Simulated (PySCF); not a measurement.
# Sm(NC)3: forces at shaken geometries

Aim: move all atoms of relaxed Sm(NC)3 at random and read energies and forces. The structure is generated, not taken from experiment.

Program: PySCF 2.14.0. Level of theory: PBE0, Sm lcecp-1-SVP with ECP51, N def2-SVP, C def2-SVP; scalar-relativistic core potentials, no spin–orbit coupling. These are calculated values, not measurements.

4 further runs of the same task are left out: 2 for a known fault of the program, 2 that didn't finish.

## (1) The starting structure

7 atoms, charge 0, spin multiplicity 1.

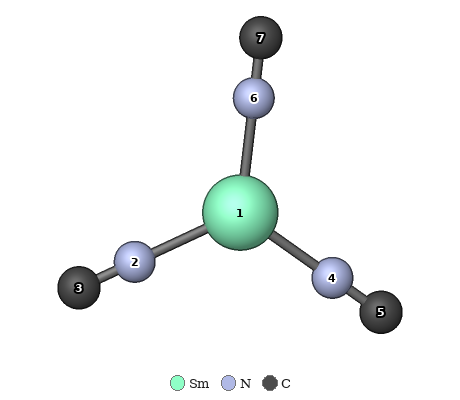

The geometry (samarium green, nitrogen light blue, carbon dark grey); atoms are numbered from 1 in the order of the file.

As a file:

| atom | x (Å) | y (Å) | z (Å) |
| --- | --- | --- | --- |
| Sm1 | 0.00000 | 0.00000 | 0.00000 |
| N2 | 2.25056 | 0.00001 | 0.00000 |
| C3 | 3.43762 | 0.00001 | 0.00000 |
| N4 | -1.12528 | 1.94904 | 0.00000 |
| C5 | -1.71882 | 2.97706 | 0.00000 |
| N6 | -1.12527 | -1.94904 | 0.00000 |
| C7 | -1.71880 | -2.97707 | 0.00000 |

Formal oxidation states: Sm +3. Each metal's 5 4f electrons lie in its core potential, so multiplicities, spins and levels count the valence alone. An earlier session relaxed this geometry at PBE0, Sm lcecp-1-SVP with ECP51, N def2-SVP, C def2-SVP (singlet, point group D3h).

Its energy there is -312.744198 Eh.

## (2) Atoms moved at random, σ = 0.1 Å

Input file run.py (the lines that set the calculation):

```python
mol = gto.M(atom='''
Sm    -0.07819    -0.01179    -0.00111
N      2.29607     0.22849    -0.07045
C      3.43070    -0.20297     0.02393
N     -1.06214     1.94118     0.05316
C     -1.73395     3.04889    -0.07364
N     -1.11745    -2.08424    -0.01757
C     -1.73504    -2.91956     0.08568''',
    basis={'Sm': 'lcecp-1-SVP', 'N': 'def2-SVP', 'C': 'def2-SVP'},
    ecp={'Sm': 'lcecp-1-SVP'},
    charge=0, spin=0)
mf = dft.RKS(mol, xc='PBE0')
mf.grids.atom_grid = (50, 194)  # f atoms: unpruned, at least (60, 302)
mf = mf.density_fit()  # fitting sets: Sm AutoAux, N def2-universal-JKFIT, C def2-universal-JKFIT
mf.conv_tol = 1e-08; mf.max_cycle = 55
mf.kernel(dm0)  # dm0: the density of the relaxed state
```

The run is started by

```sh
OMP_NUM_THREADS=2 python run.py
```

Log:

```text
init E= -312.440333749762
  HOMO = -0.314511722196489  LUMO = -0.190011527706953  gap/eV = 3.38782
cycle= 1 E= -312.607723907081  delta_E= -0.167  |g|= 0.427  |ddm|= 1.02
  HOMO = -0.252074544743111  LUMO = -0.131875177911622  gap/eV = 3.27079
cycle= 2 E= -312.504012844721  delta_E= 0.104  |g|= 0.808  |ddm|= 0.983
  HOMO = -0.291970448679733  LUMO = -0.136042014758694  gap/eV = 4.24303
cycle= 3 E= -312.652900484023  delta_E= -0.149  |g|= 0.155  |ddm|= 0.618
  HOMO = -0.291973362267292  LUMO = -0.129801539826701  gap/eV = 4.41292
cycle= 4 E= -312.658935252338  delta_E= -0.00603  |g|= 0.0403  |ddm|= 0.156
  HOMO = -0.289719774709551  LUMO = -0.134188904885326  gap/eV = 4.23221
cycle= 5 E= -312.659256523364  delta_E= -0.000321  |g|= 0.0225  |ddm|= 0.0452
  HOMO = -0.291341364833045  LUMO = -0.134774459868201  gap/eV = 4.26040
cycle= 6 E= -312.65936537362  delta_E= -0.000109  |g|= 0.00655  |ddm|= 0.0205
  HOMO = -0.291806528048578  LUMO = -0.134178441278445  gap/eV = 4.28928
cycle= 7 E= -312.659374710977  delta_E= -9.34e-06  |g|= 0.00316  |ddm|= 0.00751
  HOMO = -0.291442191681112  LUMO = -0.134105262276544  gap/eV = 4.28136
cycle= 8 E= -312.659376957886  delta_E= -2.25e-06  |g|= 0.000567  |ddm|= 0.00272
  HOMO = -0.291354610361775  LUMO = -0.134139511778784  gap/eV = 4.27804
cycle= 9 E= -312.659377035316  delta_E= -7.74e-08  |g|= 0.000183  |ddm|= 0.000714
  HOMO = -0.291396081649685  LUMO = -0.134135321163308  gap/eV = 4.27928
cycle= 10 E= -312.659377045124  delta_E= -9.81e-09  |g|= 2.2e-05  |ddm|= 0.000208
  HOMO = -0.291397169325441  LUMO = -0.134137799604687  gap/eV = 4.27925
Extra cycle  E= -312.659377045081  delta_E= 4.29e-11  |g|= 2.59e-05  |ddm|= 5.17e-05
converged SCF energy = -312.659377045081
```

It took 9.7 s on 2 threads of Arm Neoverse N1, shared host.

It gives: E = -312.659377 Eh (+2.308 eV from the relaxed state), HOMO -7.93 eV, LUMO -3.65 eV, Mulliken charge on Sm1 +1.43 e, largest force component 20.177 eV/Å. 

| atom | Fx | Fy | Fz (eV/Å) |
| --- | --- | --- | --- |
| Sm1 | 1.798 | -0.603 | -0.066 |
| N2 | 1.334 | -1.420 | 0.294 |
| C3 | -2.794 | 1.151 | -0.249 |
| N4 | -4.750 | 7.451 | -0.829 |
| C5 | 4.320 | -7.083 | 0.832 |
| N6 | 14.552 | 20.177 | -2.377 |
| C7 | -14.460 | -19.672 | 2.395 |

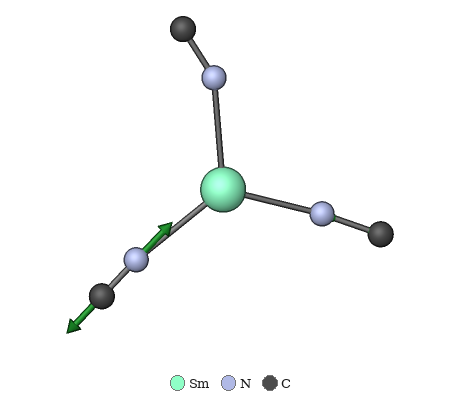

Forces as arrows, the longest for the largest force.

## (3) Atoms moved at random, σ = 0.15 Å

Input file run.py (the lines that set the calculation):

```python
mol = gto.M(atom='''
Sm    -0.22628     0.00805     0.11253
N      2.42593     0.36517     0.07517
C      3.62704    -0.16167     0.08373
N     -1.29096     2.15390     0.03082
C     -1.78779     2.94531    -0.05978
N     -1.03878    -2.12851    -0.13141
C     -1.70915    -3.18225    -0.11106''',
    basis={'Sm': 'lcecp-1-SVP', 'N': 'def2-SVP', 'C': 'def2-SVP'},
    ecp={'Sm': 'lcecp-1-SVP'},
    charge=0, spin=0)
mf = dft.RKS(mol, xc='PBE0')
mf.grids.atom_grid = (50, 194)  # f atoms: unpruned, at least (60, 302)
mf = mf.density_fit()  # fitting sets: Sm AutoAux, N def2-universal-JKFIT, C def2-universal-JKFIT
mf.conv_tol = 1e-08; mf.max_cycle = 55
mf.kernel(dm0)  # dm0: the density of the relaxed state
```

The run is started by

```sh
OMP_NUM_THREADS=2 python run.py
```

Log:

```text
init E= -312.24485159483
  HOMO = -0.286612169136685  LUMO = -0.223747086721992  gap/eV = 1.71065
cycle= 1 E= -312.350548578365  delta_E= -0.106  |g|= 0.618  |ddm|= 1.37
  HOMO = -0.185098162087877  LUMO = -0.163236551072933  gap/eV = 0.59488
cycle= 2 E= -311.918922004988  delta_E= 0.432  |g|= 1.38  |ddm|= 1.73
  HOMO = -0.27717017030532  LUMO = -0.142064249391721  gap/eV = 3.67642
cycle= 3 E= -312.454313784946  delta_E= -0.535  |g|= 0.151  |ddm|= 1.24
  HOMO = -0.269124817599742  LUMO = -0.15510574983251  gap/eV = 3.10262
cycle= 4 E= -312.455712003903  delta_E= -0.0014  |g|= 0.139  |ddm|= 0.216
  HOMO = -0.270896807585309  LUMO = -0.160822449849119  gap/eV = 2.99528
cycle= 5 E= -312.459915411237  delta_E= -0.0042  |g|= 0.0357  |ddm|= 0.118
  HOMO = -0.273760646390139  LUMO = -0.158893938837275  gap/eV = 3.12568
cycle= 6 E= -312.460211916867  delta_E= -0.000297  |g|= 0.0118  |ddm|= 0.0358
  HOMO = -0.273715188051751  LUMO = -0.157788035674992  gap/eV = 3.15454
cycle= 7 E= -312.460238470101  delta_E= -2.66e-05  |g|= 0.00438  |ddm|= 0.0107
  HOMO = -0.273124346318326  LUMO = -0.158047404611372  gap/eV = 3.13140
cycle= 8 E= -312.460243247041  delta_E= -4.78e-06  |g|= 0.00114  |ddm|= 0.00493
  HOMO = -0.273023493653183  LUMO = -0.157953267283251  gap/eV = 3.13122
cycle= 9 E= -312.460243599865  delta_E= -3.53e-07  |g|= 0.000494  |ddm|= 0.00157
  HOMO = -0.273115904752533  LUMO = -0.15799191103199  gap/eV = 3.13268
cycle= 10 E= -312.460243673411  delta_E= -7.35e-08  |g|= 7.34e-05  |ddm|= 0.000607
  HOMO = -0.273107575791432  LUMO = -0.157997860746919  gap/eV = 3.13229
cycle= 11 E= -312.460243675209  delta_E= -1.8e-09  |g|= 2.11e-05  |ddm|= 0.000113
  HOMO = -0.273110043341429  LUMO = -0.157997490314735  gap/eV = 3.13237
Extra cycle  E= -312.460243675239  delta_E= -3e-11  |g|= 2.23e-05  |ddm|= 5.09e-05
converged SCF energy = -312.460243675239
```

Run time: 9.4 s. Hardware: 2 threads of Arm Neoverse N1, shared host.

Read off: E = -312.460244 Eh (+7.727 eV from the relaxed state), HOMO -7.43 eV, LUMO -4.30 eV, Mulliken charge on Sm1 +1.52 e, largest force component 53.344 eV/Å. 

| atom | Fx | Fy | Fz (eV/Å) |
| --- | --- | --- | --- |
| Sm1 | 2.303 | 0.754 | -0.206 |
| N2 | 5.580 | -4.148 | 0.117 |
| C3 | -8.416 | 3.690 | -0.058 |
| N4 | 32.913 | -53.344 | 5.937 |
| C5 | -32.559 | 51.992 | -5.911 |
| N6 | -2.682 | -3.359 | 0.227 |
| C7 | 2.862 | 4.415 | -0.106 |

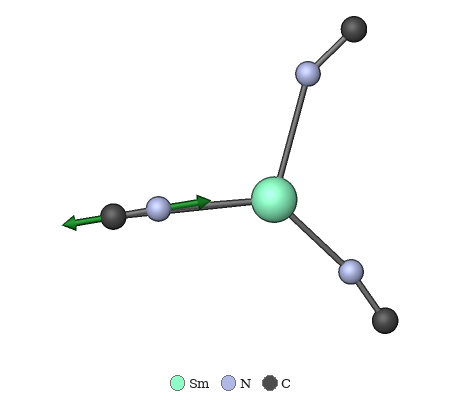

Forces as arrows, the longest for the largest force.

## (4) Atoms moved at random, σ = 0.03 Å

Input file run.py (the lines that set the calculation):

```python
mol = gto.M(atom='''
Sm    -0.00711    -0.01318    -0.01513
N      2.28358    -0.08062    -0.01419
C      3.41572     0.01239    -0.01034
N     -1.14347     1.98004    -0.01598
C     -1.68150     2.93297    -0.03494
N     -1.11680    -1.89884     0.00740
C     -1.75042    -2.93276     0.08318''',
    basis={'Sm': 'lcecp-1-SVP', 'N': 'def2-SVP', 'C': 'def2-SVP'},
    ecp={'Sm': 'lcecp-1-SVP'},
    charge=0, spin=0)
mf = dft.RKS(mol, xc='PBE0')
mf.grids.atom_grid = (50, 194)  # f atoms: unpruned, at least (60, 302)
mf = mf.density_fit()  # fitting sets: Sm AutoAux, N def2-universal-JKFIT, C def2-universal-JKFIT
mf.conv_tol = 1e-08; mf.max_cycle = 55
mf.kernel(dm0)  # dm0: the density of the relaxed state
```

The run is started by

```sh
OMP_NUM_THREADS=2 python run.py
```

Log:

```text
init E= -312.798350206605
  HOMO = -0.270145667543549  LUMO = -0.105829295516301  gap/eV = 4.47128
cycle= 1 E= -312.709568425176  delta_E= 0.0888  |g|= 0.144  |ddm|= 0.392
  HOMO = -0.30320777807275  LUMO = -0.138486624635878  gap/eV = 4.48229
cycle= 2 E= -312.699994905217  delta_E= 0.00957  |g|= 0.263  |ddm|= 0.317
  HOMO = -0.305996901661388  LUMO = -0.132881805040682  gap/eV = 4.71070
cycle= 3 E= -312.714938719599  delta_E= -0.0149  |g|= 0.0216  |ddm|= 0.179
  HOMO = -0.300512064260291  LUMO = -0.132569129229102  gap/eV = 4.56996
cycle= 4 E= -312.715053039717  delta_E= -0.000114  |g|= 0.00818  |ddm|= 0.0264
  HOMO = -0.300967623637426  LUMO = -0.132257279403493  gap/eV = 4.59084
cycle= 5 E= -312.715064588218  delta_E= -1.15e-05  |g|= 0.00509  |ddm|= 0.00933
  HOMO = -0.3012920650419  LUMO = -0.132086771466398  gap/eV = 4.60431
cycle= 6 E= -312.715070143668  delta_E= -5.56e-06  |g|= 0.00103  |ddm|= 0.00414
  HOMO = -0.301117486355308  LUMO = -0.132179631292402  gap/eV = 4.59703
cycle= 7 E= -312.715070381914  delta_E= -2.38e-07  |g|= 0.000547  |ddm|= 0.0013
  HOMO = -0.301093031266428  LUMO = -0.132164702982676  gap/eV = 4.59677
cycle= 8 E= -312.71507044785  delta_E= -6.59e-08  |g|= 0.00011  |ddm|= 0.000448
  HOMO = -0.301104744472087  LUMO = -0.132162341160013  gap/eV = 4.59716
cycle= 9 E= -312.715070450849  delta_E= -3e-09  |g|= 2.31e-05  |ddm|= 0.000113
  HOMO = -0.301109166781219  LUMO = -0.132165700944029  gap/eV = 4.59719
Extra cycle  E= -312.715070450838  delta_E= 1.06e-11  |g|= 2.49e-05  |ddm|= 5.42e-05
converged SCF energy = -312.715070450838
```

Run time: 8.7 s. Hardware: 2 threads of Arm Neoverse N1, shared host.

Read off: E = -312.715070 Eh (+0.793 eV from the relaxed state), HOMO -8.19 eV, LUMO -3.60 eV, Mulliken charge on Sm1 +1.43 e, largest force component 11.955 eV/Å. 

| atom | Fx | Fy | Fz (eV/Å) |
| --- | --- | --- | --- |
| Sm1 | 0.659 | 0.945 | -0.013 |
| N2 | -6.816 | -0.461 | -0.020 |
| C3 | 6.375 | 0.488 | 0.021 |
| N4 | 6.736 | -11.955 | 0.225 |
| C5 | -6.560 | 11.614 | -0.227 |
| N6 | -1.739 | -2.815 | 0.186 |
| C7 | 1.345 | 2.184 | -0.172 |

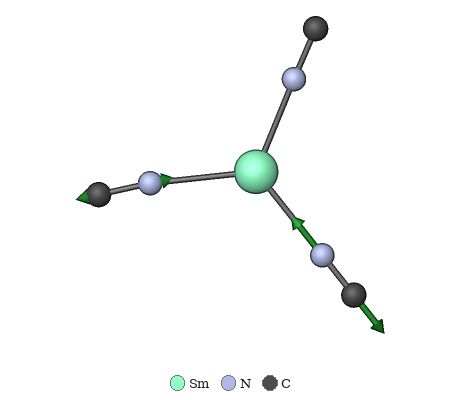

Forces as arrows, the longest for the largest force.

## (5) Results

| σ (Å) | energy rise (eV) | harmonic estimate −½ F·u (eV) | largest force component (eV/Å) |
| --- | --- | --- | --- |
| 0.1 | 2.308 | 2.470 | 20.18 |
| 0.15 | 7.727 | 9.518 | 53.34 |
| 0.03 | 0.793 | 0.849 | 11.96 |

Every displacement raises the energy. For a harmonic well the rise equals −½ F·u; the two differ by at most 23 % here (a move with σ = 0.15 Å), from anharmonicity, the grid and the small forces left at the relaxed point. These are double-zeta-type bases without diffuse functions. Spin–orbit coupling is left out.
